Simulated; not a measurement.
# The crystal structure of SiGe

SiGe, hexagonal, space group P6₃mc (No. 186), with a = 3.904 Å and c = 6.453 Å. Cell and atoms were relaxed with r²SCAN.

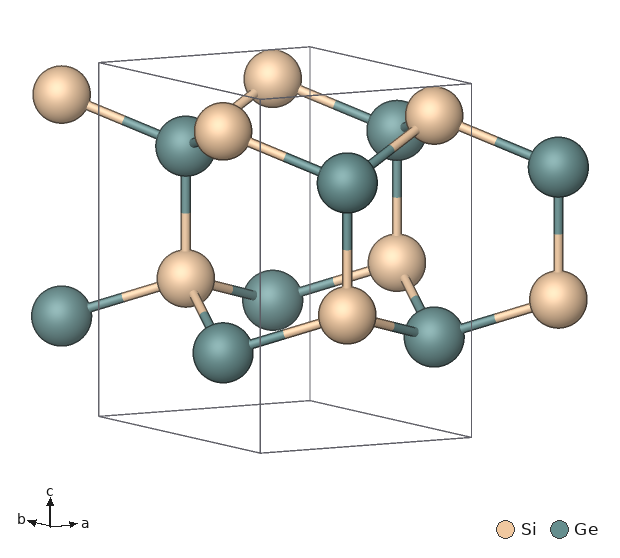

The frame is the conventional cell.

Each Si has four Ge neighbours, 2.40–2.41 Å away, at the corners of a tetrahedron. Each Ge has four Si neighbours, 2.40–2.41 Å away, at the corners of a tetrahedron. The bonds link all atoms into one three-dimensional net.

With 2 formula units in a cell of 85.2 Å³ the density is 3.93 g/cm³. The structure was constructed for the calculation and doesn't come from an experiment.

The run (cell relaxation, r2SCAN, SiGe, 4 atoms, k-mesh 9×9×4, cutoff 500 eV) took 15 s on 4 threads of Arm Neoverse V2, shared host.
